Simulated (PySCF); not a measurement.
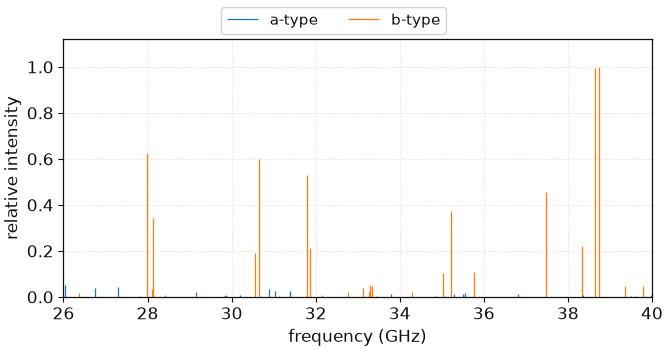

CH₄FNOSi, SMILES NC(=O)[SiH2]F. Simulated rotational absorption lines between 26 and 40 GHz at 1.5 K: rigid rotor with the equilibrium constants and dipole of one optimised conformer (PBE0-D3(BJ)/def2-SVP, PySCF 2.14.0), commonest isotopes; no centrifugal distortion, hyperfine structure, internal rotation or nuclear-spin weights; lines within 1 MHz of each other are summed. Lines of different type are drawn apart.

What are the rotational constants, and what kind of rotor is it?

Rotational constants A, B, C = 7.244, 2.834, 2.089 GHz; Ray's κ = −0.71, an asymmetric top on the prolate side.

Assign the strongest lines, as J(Ka,Kc).

| GHz | upper | lower | type | relative intensity |
| --- | --- | --- | --- | --- |
| 38.74 | 3(3,0) | 2(2,1) | b | 1.00 |
| 38.65 | 3(3,1) | 2(2,0) | b | 1.00 |
| 28.00 | 3(2,2) | 2(1,1) | b | 0.63 |
| 30.66 | 3(2,1) | 2(1,2) | b | 0.60 |

Caveats: coarse grid, loose stop and no frequency check, small forces are noise and the end may be a saddle.

Run time: the PBE0-D3(BJ)/def2-SVP geometry optimisation behind this (9 atoms in its input) took 18 s on one thread of Arm Neoverse V2, with a peak memory of 0.39 GiB. The host was shared with other jobs, which can slow a run.
